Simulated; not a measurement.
CH$_{5}$AlS: molecular dynamics (part 1 of 3)

System: CH$_{5}$AlS.
Method: RKS r2SCAN-D4/def2-SVP.

It belongs to a series of runs on one base structure; here: dynamics from the highest image of the converged band. Figures and captions count atoms from 1; the log counts them from 0 in places.

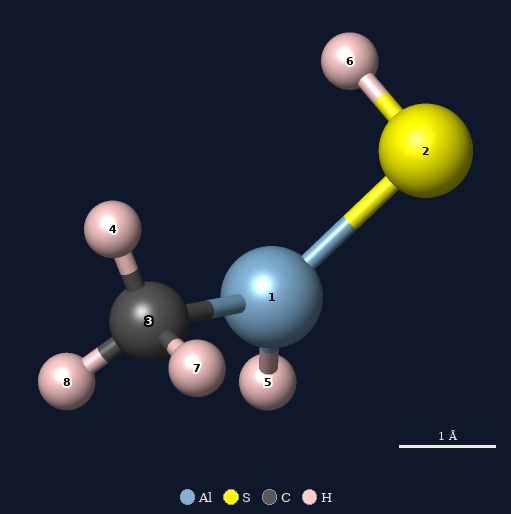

*The starting structure (ball-and-stick view, seen at a tilt; atoms are numbered from 1 in the order of the input). Sticks mark near contacts.*

Bond lengths as drawn: Al–C 1.95 Å, Al–H 1.59 Å, Al–S 2.23 Å, C–H 1.10 to 1.11 Å and H–S 1.35 Å.

## Input file
```yaml
crystal:
  periodic: [false, false, false]
  atoms:
    - { symbol: Al, position_ang: [-0.618352, -0.259204, 0.480051] }
    - { symbol: S, position_ang: [0.258463, 0.453204, 2.400968] }
    - { symbol: C, position_ang: [0.174272, 0.298149, -1.208825] }
    - { symbol: H, position_ang: [1.274888, 0.220459, -1.196872] }
    - { symbol: H, position_ang: [-1.906582, -1.187191, 0.53725] }
    - { symbol: H, position_ang: [1.06991, -0.629704, 2.45235] }
    - { symbol: H, position_ang: [-0.047317, 1.367058, -1.386609] }
    - { symbol: H, position_ang: [-0.205182, -0.262671, -2.078411] }
basis:
  gaussian: { orbitals: def2-SVP }
hamiltonian:
  xc: r2scan
  dispersion: d4
md:
  timestep: 0.5
  n_steps: 200
  ensemble: nve
  temperature: 300.0
  initial_velocities: maxwell_boltzmann
  seed: 4018
```

Launch command:
```bash
dft run input.yaml --threads 2 --pin off --max-ram 3072MiB --backend cpu --events-out ev --progress --plain --runs-dir out
```

## What the program printed
```
Engine: dft, x86_64-unknown-linux-gnu
Functional definition: r2SCAN
  parameter k0 = 0.174
  parameter k1 = 0.065
  parameter a1 = 4.9479
  exchange = r2scan_x(k0 = k0, k1 = k1, a1 = a1)
  correlation = r2scan_c
846 factors; their error is unknown
mean field evaluation 1: about -18536.8433 eV, gradient 5.1e1 eV
mean field evaluation 2: about -18530.7290 eV, gradient 6.4e1 eV
mean field evaluation 4: about -18543.3594 eV, gradient 2.5e0 eV
mean field evaluation 8: about -18543.3739 eV, gradient 3.4e-2 eV
mean field evaluation 16: about -18543.3292 eV, gradient 8.0e-6 eV
mean field -18543.32919292 eV, -681.4547787199 hartree, gradient 7.7e-6 eV, S^2 0.000000; 0 other end points of the search recorded, 0 dependent functions left out
the calculation of the forces begins
reference -18543.32920338 eV, -681.4547791042 hartree; 20, 20 occupied and 55, 55 virtual orbitals, 846 factors
md step     0: t =     0.00 fs  T =   300.0 K  F+E_penalty+E_count = -18543.36096134 eV  E_kin = 0.232668 eV  conserved = -18543.12829335 eV  (27 SCF iters)
these checks for a lower state are left out or cut short: starts, cluster_reference, orbital_swaps, neighbouring_geometries, increment
846 factors; their error is unknown
mean field -18543.32397603 eV, -681.4545870028 hartree, gradient 1.2e-5 eV, S^2 0.000000; 0 other end points of the search recorded, 0 dependent functions left out
the calculation of the forces begins
reference -18543.32398650 eV, -681.4545873875 hartree; 20, 20 occupied and 55, 55 virtual orbitals, 846 factors
md step     1: t =     0.50 fs  T =   293.4 K  F+E_penalty+E_count = -18543.35574898 eV  E_kin = 0.227554 eV  conserved = -18543.12819542 eV  (29 SCF iters)
[... from here on the SCF iterations and repeated set-up lines of each step are left out, up to the last step ...]
md step     2: t =     1.00 fs  T =   275.2 K  F+E_penalty+E_count = -18543.34143709 eV  E_kin = 0.213454 eV  conserved = -18543.12798309 eV  (29 SCF iters)
md step     3: t =     1.50 fs  T =   249.6 K  F+E_penalty+E_count = -18543.32128851 eV  E_kin = 0.193570 eV  conserved = -18543.12771881 eV  (29 SCF iters)
md step     4: t =     2.00 fs  T =   221.7 K  F+E_penalty+E_count = -18543.29942691 eV  E_kin = 0.171961 eV  conserved = -18543.12746618 eV  (29 SCF iters)
md step     5: t =     2.50 fs  T =   196.7 K  F+E_penalty+E_count = -18543.27982984 eV  E_kin = 0.152554 eV  conserved = -18543.12727616 eV  (29 SCF iters)
md step     6: t =     3.00 fs  T =   178.4 K  F+E_penalty+E_count = -18543.26550795 eV  E_kin = 0.138328 eV  conserved = -18543.12718033 eV  (28 SCF iters)
md step     7: t =     3.50 fs  T =   168.7 K  F+E_penalty+E_count = -18543.25798812 eV  E_kin = 0.130799 eV  conserved = -18543.12718916 eV  (29 SCF iters)
md step     8: t =     4.00 fs  T =   167.4 K  F+E_penalty+E_count = -18543.25713949 eV  E_kin = 0.129847 eV  conserved = -18543.12729245 eV  (29 SCF iters)
md step     9: t =     4.50 fs  T =   172.6 K  F+E_penalty+E_count = -18543.26133604 eV  E_kin = 0.133874 eV  conserved = -18543.12746184 eV  (29 SCF iters)
md step    10: t =     5.00 fs  T =   180.9 K  F+E_penalty+E_count = -18543.26791744 eV  E_kin = 0.140263 eV  conserved = -18543.12765456 eV  (30 SCF iters)
md step    11: t =     5.50 fs  T =   188.3 K  F+E_penalty+E_count = -18543.27387956 eV  E_kin = 0.146059 eV  conserved = -18543.12782021 eV  (29 SCF iters)
md step    12: t =     6.00 fs  T =   191.8 K  F+E_penalty+E_count = -18543.27667658 eV  E_kin = 0.148765 eV  conserved = -18543.12791184 eV  (30 SCF iters)
md step    13: t =     6.50 fs  T =   189.6 K  F+E_penalty+E_count = -18543.27495327 eV  E_kin = 0.147053 eV  conserved = -18543.12790048 eV  (30 SCF iters)
md step    14: t =     7.00 fs  T =   182.0 K  F+E_penalty+E_count = -18543.26897925 eV  E_kin = 0.141190 eV  conserved = -18543.12778905 eV  (30 SCF iters)
md step    15: t =     7.50 fs  T =   171.4 K  F+E_penalty+E_count = -18543.26058099 eV  E_kin = 0.132964 eV  conserved = -18543.12761685 eV  (30 SCF iters)
md step    16: t =     8.00 fs  T =   161.3 K  F+E_penalty+E_count = -18543.25251216 eV  E_kin = 0.125063 eV  conserved = -18543.12744867 eV  (29 SCF iters)
md step    17: t =     8.50 fs  T =   154.8 K  F+E_penalty+E_count = -18543.24743762 eV  E_kin = 0.120087 eV  conserved = -18543.12735078 eV  (28 SCF iters)
md step    18: t =     9.00 fs  T =   154.1 K  F+E_penalty+E_count = -18543.24691023 eV  E_kin = 0.119548 eV  conserved = -18543.12736256 eV  (28 SCF iters)
md step    19: t =     9.50 fs  T =   159.0 K  F+E_penalty+E_count = -18543.25076455 eV  E_kin = 0.123285 eV  conserved = -18543.12748002 eV  (29 SCF iters)
md step    20: t =    10.00 fs  T =   167.0 K  F+E_penalty+E_count = -18543.25717830 eV  E_kin = 0.129520 eV  conserved = -18543.12765857 eV  (29 SCF iters)
md step    21: t =    10.50 fs  T =   174.7 K  F+E_penalty+E_count = -18543.26336041 eV  E_kin = 0.135528 eV  conserved = -18543.12783231 eV  (30 SCF iters)
md step    22: t =    11.00 fs  T =   178.7 K  F+E_penalty+E_count = -18543.26656820 eV  E_kin = 0.138627 eV  conserved = -18543.12794134 eV  (29 SCF iters)
md step    23: t =    11.50 fs  T =   176.8 K  F+E_penalty+E_count = -18543.26504304 eV  E_kin = 0.137091 eV  conserved = -18543.12795221 eV  (29 SCF iters)
md step    24: t =    12.00 fs  T =   168.5 K  F+E_penalty+E_count = -18543.25853544 eV  E_kin = 0.130668 eV  conserved = -18543.12786733 eV  (29 SCF iters)
md step    25: t =    12.50 fs  T =   155.5 K  F+E_penalty+E_count = -18543.24828461 eV  E_kin = 0.120566 eV  conserved = -18543.12771876 eV  (28 SCF iters)
md step    26: t =    13.00 fs  T =   140.5 K  F+E_penalty+E_count = -18543.23653873 eV  E_kin = 0.108986 eV  conserved = -18543.12755314 eV  (30 SCF iters)
md step    27: t =    13.50 fs  T =   126.9 K  F+E_penalty+E_count = -18543.22583751 eV  E_kin = 0.098422 eV  conserved = -18543.12741563 eV  (29 SCF iters)
md step    28: t =    14.00 fs  T =   117.3 K  F+E_penalty+E_count = -18543.21830569 eV  E_kin = 0.090968 eV  conserved = -18543.12733809 eV  (30 SCF iters)
md step    29: t =    14.50 fs  T =   113.2 K  F+E_penalty+E_count = -18543.21514781 eV  E_kin = 0.087814 eV  conserved = -18543.12733334 eV  (30 SCF iters)
md step    30: t =    15.00 fs  T =   114.8 K  F+E_penalty+E_count = -18543.21644109 eV  E_kin = 0.089047 eV  conserved = -18543.12739436 eV  (30 SCF iters)
md step    31: t =    15.50 fs  T =   120.9 K  F+E_penalty+E_count = -18543.22124007 eV  E_kin = 0.093742 eV  conserved = -18543.12749781 eV  (30 SCF iters)
md step    32: t =    16.00 fs  T =   129.4 K  F+E_penalty+E_count = -18543.22794038 eV  E_kin = 0.100330 eV  conserved = -18543.12761036 eV  (30 SCF iters)
md step    33: t =    16.50 fs  T =   138.1 K  F+E_penalty+E_count = -18543.23480073 eV  E_kin = 0.107104 eV  conserved = -18543.12769720 eV  (30 SCF iters)
md step    34: t =    17.00 fs  T =   145.4 K  F+E_penalty+E_count = -18543.24048147 eV  E_kin = 0.112748 eV  conserved = -18543.12773395 eV  (30 SCF iters)
md step    35: t =    17.50 fs  T =   150.5 K  F+E_penalty+E_count = -18543.24442302 eV  E_kin = 0.116707 eV  conserved = -18543.12771579 eV  (30 SCF iters)
md step    36: t =    18.00 fs  T =   153.8 K  F+E_penalty+E_count = -18543.24691206 eV  E_kin = 0.119250 eV  conserved = -18543.12766227 eV  (29 SCF iters)
md step    37: t =    18.50 fs  T =   156.2 K  F+E_penalty+E_count = -18543.24877867 eV  E_kin = 0.121169 eV  conserved = -18543.12760947 eV  (28 SCF iters)
md step    38: t =    19.00 fs  T =   158.9 K  F+E_penalty+E_count = -18543.25084898 eV  E_kin = 0.123258 eV  conserved = -18543.12759092 eV  (29 SCF iters)
md step    39: t =    19.50 fs  T =   162.2 K  F+E_penalty+E_count = -18543.25344227 eV  E_kin = 0.125826 eV  conserved = -18543.12761660 eV  (30 SCF iters)
md step    40: t =    20.00 fs  T =   165.8 K  F+E_penalty+E_count = -18543.25622216 eV  E_kin = 0.128557 eV  conserved = -18543.12766504 eV  (28 SCF iters)
md step    41: t =    20.50 fs  T =   168.7 K  F+E_penalty+E_count = -18543.25851327 eV  E_kin = 0.130817 eV  conserved = -18543.12769663 eV  (29 SCF iters)
md step    42: t =    21.00 fs  T =   170.5 K  F+E_penalty+E_count = -18543.25988216 eV  E_kin = 0.132201 eV  conserved = -18543.12768124 eV  (29 SCF iters)
md step    43: t =    21.50 fs  T =   171.4 K  F+E_penalty+E_count = -18543.26058595 eV  E_kin = 0.132968 eV  conserved = -18543.12761829 eV  (28 SCF iters)
md step    44: t =    22.00 fs  T =   172.8 K  F+E_penalty+E_count = -18543.26158266 eV  E_kin = 0.134045 eV  conserved = -18543.12753772 eV  (29 SCF iters)
md step    45: t =    22.50 fs  T =   176.1 K  F+E_penalty+E_count = -18543.26409313 eV  E_kin = 0.136613 eV  conserved = -18543.12748001 eV  (29 SCF iters)
md step    46: t =    23.00 fs  T =   182.5 K  F+E_penalty+E_count = -18543.26899717 eV  E_kin = 0.141525 eV  conserved = -18543.12747250 eV  (29 SCF iters)
md step    47: t =    23.50 fs  T =   192.0 K  F+E_penalty+E_count = -18543.27641278 eV  E_kin = 0.148895 eV  conserved = -18543.12751773 eV  (29 SCF iters)
md step    48: t =    24.00 fs  T =   203.8 K  F+E_penalty+E_count = -18543.28563902 eV  E_kin = 0.158041 eV  conserved = -18543.12759835 eV  (29 SCF iters)
md step    49: t =    24.50 fs  T =   216.2 K  F+E_penalty+E_count = -18543.29540349 eV  E_kin = 0.167713 eV  conserved = -18543.12769033 eV  (29 SCF iters)
md step    50: t =    25.00 fs  T =   227.5 K  F+E_penalty+E_count = -18543.30422351 eV  E_kin = 0.176449 eV  conserved = -18543.12777491 eV  (28 SCF iters)
md step    51: t =    25.50 fs  T =   235.8 K  F+E_penalty+E_count = -18543.31071009 eV  E_kin = 0.182869 eV  conserved = -18543.12784133 eV  (29 SCF iters)
md step    52: t =    26.00 fs  T =   239.7 K  F+E_penalty+E_count = -18543.31375804 eV  E_kin = 0.185874 eV  conserved = -18543.12788357 eV  (28 SCF iters)
md step    53: t =    26.50 fs  T =   238.2 K  F+E_penalty+E_count = -18543.31266513 eV  E_kin = 0.184770 eV  conserved = -18543.12789497 eV  (29 SCF iters)
md step    54: t =    27.00 fs  T =   231.3 K  F+E_penalty+E_count = -18543.30725478 eV  E_kin = 0.179389 eV  conserved = -18543.12786574 eV  (29 SCF iters)
md step    55: t =    27.50 fs  T =   219.5 K  F+E_penalty+E_count = -18543.29802996 eV  E_kin = 0.170243 eV  conserved = -18543.12778661 eV  (28 SCF iters)
md step    56: t =    28.00 fs  T =   204.6 K  F+E_penalty+E_count = -18543.28630167 eV  E_kin = 0.158644 eV  conserved = -18543.12765719 eV  (29 SCF iters)
md step    57: t =    28.50 fs  T =   189.1 K  F+E_penalty+E_count = -18543.27416497 eV  E_kin = 0.146669 eV  conserved = -18543.12749613 eV  (28 SCF iters)
md step    58: t =    29.00 fs  T =   176.4 K  F+E_penalty+E_count = -18543.26418422 eV  E_kin = 0.136841 eV  conserved = -18543.12734280 eV  (29 SCF iters)
md step    59: t =    29.50 fs  T =   169.6 K  F+E_penalty+E_count = -18543.25876072 eV  E_kin = 0.131512 eV  conserved = -18543.12724904 eV  (29 SCF iters)
md step    60: t =    30.00 fs  T =   170.3 K  F+E_penalty+E_count = -18543.25933634 eV  E_kin = 0.132080 eV  conserved = -18543.12725675 eV  (29 SCF iters)
md step    61: t =    30.50 fs  T =   178.4 K  F+E_penalty+E_count = -18543.26576452 eV  E_kin = 0.138390 eV  conserved = -18543.12737474 eV  (29 SCF iters)
md step    62: t =    31.00 fs  T =   191.6 K  F+E_penalty+E_count = -18543.27619165 eV  E_kin = 0.148623 eV  conserved = -18543.12756870 eV  (29 SCF iters)
md step    63: t =    31.50 fs  T =   206.1 K  F+E_penalty+E_count = -18543.28759531 eV  E_kin = 0.159823 eV  conserved = -18543.12777192 eV  (29 SCF iters)
md step    64: t =    32.00 fs  T =   217.8 K  F+E_penalty+E_count = -18543.29681266 eV  E_kin = 0.168900 eV  conserved = -18543.12791221 eV  (29 SCF iters)
md step    65: t =    32.50 fs  T =   224.0 K  F+E_penalty+E_count = -18543.30164782 eV  E_kin = 0.173706 eV  conserved = -18543.12794205 eV  (29 SCF iters)
md step    66: t =    33.00 fs  T =   224.0 K  F+E_penalty+E_count = -18543.30160188 eV  E_kin = 0.173745 eV  conserved = -18543.12785714 eV  (29 SCF iters)
md step    67: t =    33.50 fs  T =   219.5 K  F+E_penalty+E_count = -18543.29793988 eV  E_kin = 0.170243 eV  conserved = -18543.12769671 eV  (28 SCF iters)
md step    68: t =    34.00 fs  T =   213.5 K  F+E_penalty+E_count = -18543.29309181 eV  E_kin = 0.165565 eV  conserved = -18543.12752685 eV  (29 SCF iters)
md step    69: t =    34.50 fs  T =   209.2 K  F+E_penalty+E_count = -18543.28964700 eV  E_kin = 0.162234 eV  conserved = -18543.12741266 eV  (29 SCF iters)
md step    70: t =    35.00 fs  T =   208.8 K  F+E_penalty+E_count = -18543.28935448 eV  E_kin = 0.161961 eV  conserved = -18543.12739341 eV  (29 SCF iters)
md step    71: t =    35.50 fs  T =   212.8 K  F+E_penalty+E_count = -18543.29251683 eV  E_kin = 0.165048 eV  conserved = -18543.12746904 eV  (29 SCF iters)
md step    72: t =    36.00 fs  T =   219.7 K  F+E_penalty+E_count = -18543.29797909 eV  E_kin = 0.170374 eV  conserved = -18543.12760553 eV  (28 SCF iters)
md step    73: t =    36.50 fs  T =   226.8 K  F+E_penalty+E_count = -18543.30363870 eV  E_kin = 0.175886 eV  conserved = -18543.12775288 eV  (28 SCF iters)
md step    74: t =    37.00 fs  T =   231.2 K  F+E_penalty+E_count = -18543.30721025 eV  E_kin = 0.179345 eV  conserved = -18543.12786516 eV  (28 SCF iters)
md step    75: t =    37.50 fs  T =   230.9 K  F+E_penalty+E_count = -18543.30694987 eV  E_kin = 0.179038 eV  conserved = -18543.12791144 eV  (29 SCF iters)
md step    76: t =    38.00 fs  T =   224.7 K  F+E_penalty+E_count = -18543.30215332 eV  E_kin = 0.174274 eV  conserved = -18543.12787917 eV  (29 SCF iters)
md step    77: t =    38.50 fs  T =   213.5 K  F+E_penalty+E_count = -18543.29336333 eV  E_kin = 0.165590 eV  conserved = -18543.12777350 eV  (28 SCF iters)
md step    78: t =    39.00 fs  T =   199.4 K  F+E_penalty+E_count = -18543.28229421 eV  E_kin = 0.154680 eV  conserved = -18543.12761432 eV  (29 SCF iters)
md step    79: t =    39.50 fs  T =   185.8 K  F+E_penalty+E_count = -18543.27150775 eV  E_kin = 0.144073 eV  conserved = -18543.12743520 eV  (29 SCF iters)
md step    80: t =    40.00 fs  T =   176.1 K  F+E_penalty+E_count = -18543.26387310 eV  E_kin = 0.136595 eV  conserved = -18543.12727841 eV  (29 SCF iters)
md step    81: t =    40.50 fs  T =   173.7 K  F+E_penalty+E_count = -18543.26189455 eV  E_kin = 0.134710 eV  conserved = -18543.12718480 eV  (29 SCF iters)
md step    82: t =    41.00 fs  T =   180.4 K  F+E_penalty+E_count = -18543.26706964 eV  E_kin = 0.139889 eV  conserved = -18543.12718060 eV  (28 SCF iters)
md step    83: t =    41.50 fs  T =   196.3 K  F+E_penalty+E_count = -18543.27948241 eV  E_kin = 0.152215 eV  conserved = -18543.12726706 eV  (28 SCF iters)
md step    84: t =    42.00 fs  T =   219.7 K  F+E_penalty+E_count = -18543.29778334 eV  E_kin = 0.170363 eV  conserved = -18543.12742021 eV  (29 SCF iters)
md step    85: t =    42.50 fs  T =   247.5 K  F+E_penalty+E_count = -18543.31955945 eV  E_kin = 0.191959 eV  conserved = -18543.12760087 eV  (29 SCF iters)
md step    86: t =    43.00 fs  T =   276.2 K  F+E_penalty+E_count = -18543.34194404 eV  E_kin = 0.214175 eV  conserved = -18543.12776879 eV  (29 SCF iters)
md step    87: t =    43.50 fs  T =   302.2 K  F+E_penalty+E_count = -18543.36225009 eV  E_kin = 0.234357 eV  conserved = -18543.12789347 eV  (28 SCF iters)
md step    88: t =    44.00 fs  T =   323.0 K  F+E_penalty+E_count = -18543.37846292 eV  E_kin = 0.250507 eV  conserved = -18543.12795616 eV  (29 SCF iters)
md step    89: t =    44.50 fs  T =   337.3 K  F+E_penalty+E_count = -18543.38954759 eV  E_kin = 0.261601 eV  conserved = -18543.12794706 eV  (29 SCF iters)
```

Timing: the r2SCAN-D4/def2-SVP dynamics run behind this (8 atoms in its input) took 6 min of wall time on 2 threads of Intel Xeon Platinum 8259CL (Skylake/Cascade Lake), with a peak memory of 0.16 GiB. The host was shared, so the time is rough. The program was a development build.
